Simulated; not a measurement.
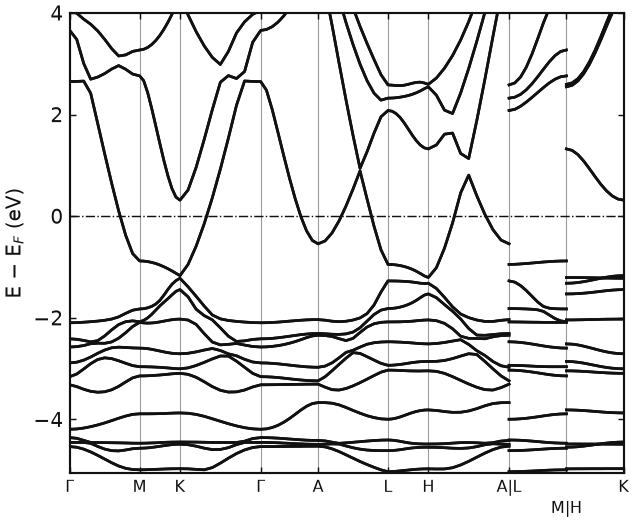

Band structure. Energies are counted from the Fermi level.

Question: Which Bravais lattice do the labels of the path belong to?

Answer: A hexagonal (primitive) lattice: the path Γ–M–K–Γ–A–L–H–A|L–M|H–K runs through the special points of its Brillouin zone.

Calculation on RbAu₂, space group P6/mmm (No. 191), 3 atoms in the cell.

DFT PBE, spin-orbit coupling, plane waves, PAW, 12×12×10 k mesh, 420 eV cutoff, Gaussian smearing of 0.1 eV.

Question: Is there a gap at the Fermi level?

Answer: A metal: 2 spinor bands cross the Fermi level along this path (the two partners of a degenerate pair count as two).

Question: On which lines of the path do bands cross the Fermi level?

Answer: Bands cross the Fermi level on Γ–M, K–Γ, Γ–A, A–L and H–A, and not on M–K, L–H, L–M and H–K.

Question: Which levels at Γ lie nearest to the Fermi level?

Answer: At Γ the nearest levels lie 2.10 eV below and 2.65 eV above the Fermi level.

The structure is an invented one, so it need not be a known or stable phase.

Timing: the PBE single point with spin-orbit coupling behind this (3 atoms in its input) took 1.9 min (wall time) on one thread of Intel Xeon 6975P-C (Granite Rapids), with a peak memory of 1.1 GiB. The host was shared with other jobs. The program was a development build.
